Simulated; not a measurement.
The uranium ion U⁸¹⁺; electrons: [Ne] 3s1. Computed with the in-house radial solver: Dirac Kohn-Sham, LDA (Slater exchange, Perdew-Wang correlation), spin-unpolarised, spherical densities, finite nucleus.

```
Z 92
configuration [Ne] 3s1
relativity Dirac
functional lda,pw
spin unpolarised
j_filling average
nucleus finite rms 5.8571 fm
c 137.035999084
```

Wanted: the radial probability densities P² (large components) of 2p1/2 and 2p3/2.

2p1/2: outer maximum at 0.0343 bohr, ⟨r⟩ = 0.0451 bohr, 0 nodes, eigenvalue −28.81 keV; 2p3/2: outer maximum at 0.0431 bohr, ⟨r⟩ = 0.0549 bohr, 0 nodes, eigenvalue −24.87 keV.

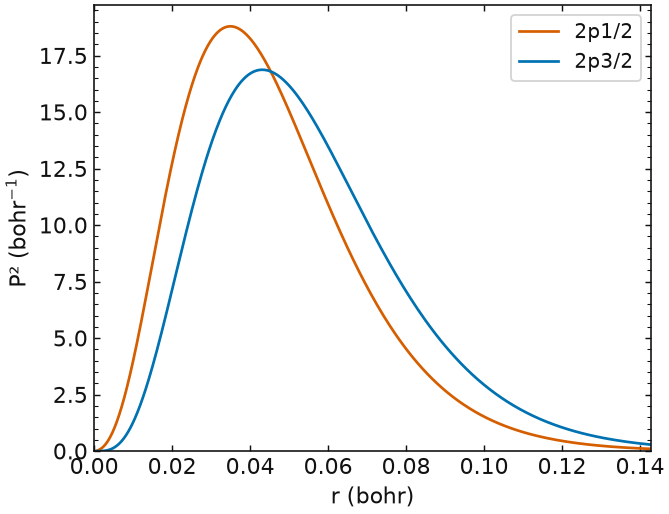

Time and hardware: the run behind this needed 0.04 s on one thread (processor not recorded).
